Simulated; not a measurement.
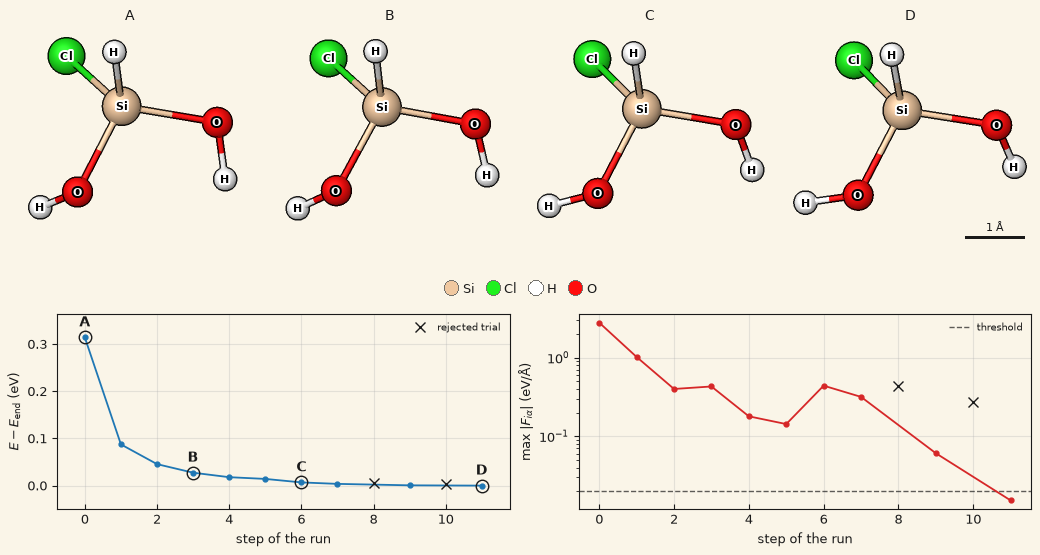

Frames of a relaxation of SiH$_{3}$O$_{2}$Cl, marked on the history of the run. Style: ball-and-stick. Shown face on.

The run prepares the start of a later molecular dynamics calculation, from a guessed geometry.

All numbers below come from an electronic-structure code, RKS BHLYP-D4/def2-SVP. (no spin polarisation; force threshold 0.02 eV/Å; at most 40 steps)

**Describe the path.**

An H atom moves most after the best rigid fit: 0.37 Å. By element the largest moves are H 0.37 Å, O 0.18 Å, Cl 0.15 Å, Si 0.07 Å. Near-neighbour distances that change, for instance: Cl–Si 2.130 → 2.068 Å, H–O 1.010 → 0.953 Å, O–Si 1.679 → 1.628 Å. Among the angles between lasting bonds that change: Si–O–H 109.5° → 119.9°, Si–O–H 109.5° → 119.2°, H–Si–O 109.5° → 114.2°. Among other motions, groups turn about O–Si by about 40°, O–Si by about 25°. After 9 accepted moves (11 points after the start) the energy has fallen by 0.314 eV. Largest force component: 2.8 eV/Å at the start, 0.015 eV/Å at the end. The line search rejected the trial steps at points 8, 10 of the run, counted from 0. Cost: 56 s on 1 thread of Intel(R) Xeon(R) Platinum 8259CL CPU @ 2.50GHz (Skylake/Cascade Lake) (shared host), peak memory 0.17 GiB. From step 0 to 3: an O atom moves most (0.09 Å), energy −0.287 eV. From step 3 to 6: an H atom moves most (0.20 Å), energy −0.021 eV. From step 6 to 11: an H atom moves most (0.11 Å), energy −0.007 eV.

```
step  E − E(0), eV  largest force component, eV/Å      note
   0        0.0000                         2.7865          
   1       -0.2267                         1.0199          
   2       -0.2685                         0.3996          
   3       -0.2867                         0.4301          
   4       -0.2962                         0.1795          
   5       -0.2999                         0.1430          
   6       -0.3073                         0.4403          
   7       -0.3104                         0.3169          
   8       -0.3087                         0.4305  rejected
   9       -0.3135                         0.0609          
  10       -0.3108                         0.2709  rejected
  11       -0.3141                         0.0153
```
